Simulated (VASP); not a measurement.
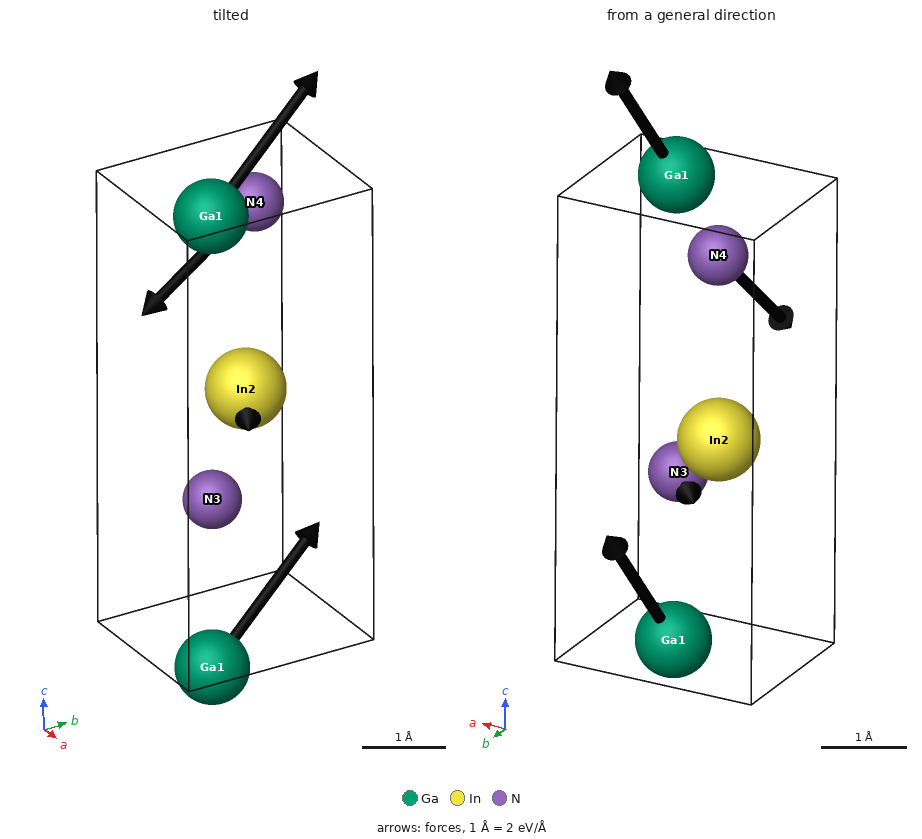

We look at a spheres-only model of the crystal slightly off an axis and from a general direction. The wireframe shows the cell (the run's own, in a reduced setting). The arrows are the computed forces on the atoms.

System: InGaN$_{2}$. Level of theory and settings: DFT, LDA, plane waves, PAW in VASP 6.6.1, a 520 eV plane-wave basis, k-points about 0.28 Å⁻¹ apart, Fermi-Dirac smearing of 0.02 eV.

### Could this be the end point of a relaxation?

No. The atoms still feel forces of up to about 3.6 eV/Å, far above a usual threshold of 0.01 to 0.03 eV/Å.

The structure was taken from a structure type filled with these elements by a generator (whether the compound takes this form wasn't checked). Earlier steps of the study may have refined or changed the cell and positions. It went into a calculation with VASP.

Run time: the LDA single point behind this (4 atoms in its input) took 80 s of wall time on one MPI rank of Intel Xeon 6975P-C. The command was `mpirun -np 1 vasp_std`. The host was shared with other jobs, which can slow a run.
